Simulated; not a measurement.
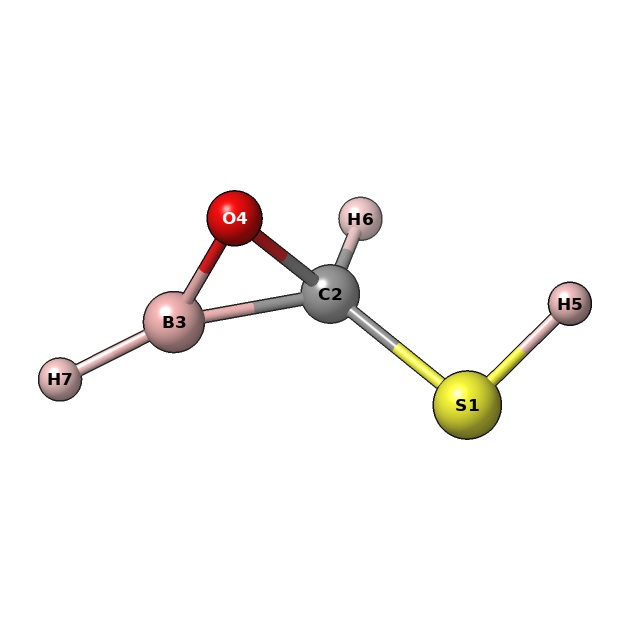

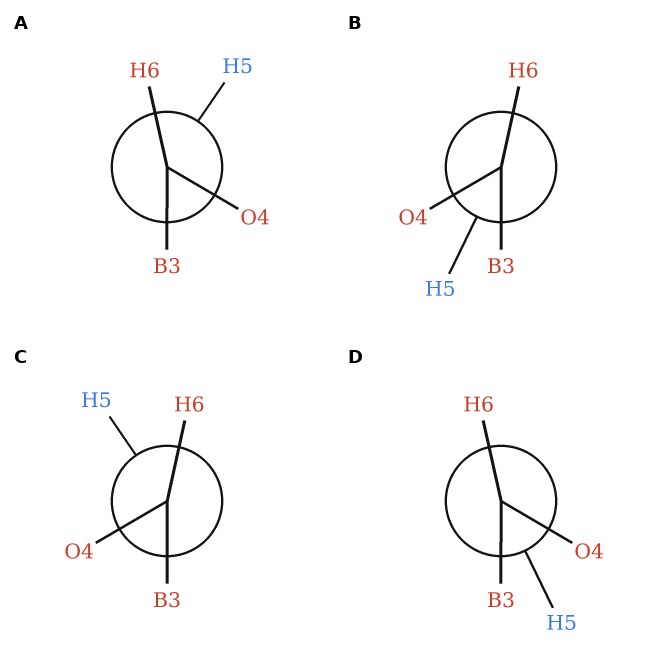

Depth is shown by fading: the farther an atom, the more it takes the colour of the background. Bonds that would overlap in a projection are set slightly apart. The geometry was computed by an optimisation with PBE-D4/def2-SVP. No frequency run is at hand to confirm it as a minimum.

Which Newman projection shows the view along C2–S1, with C2 in front?

A. The torsion angle O4–C2–S1–H5 is −86°, about perpendicular.

Time and hardware: the run behind this (7 atoms in its input) took 9.5 s (wall time) on 2 threads of Intel Xeon 6975P-C. The host was shared with other jobs. The program was a development build.
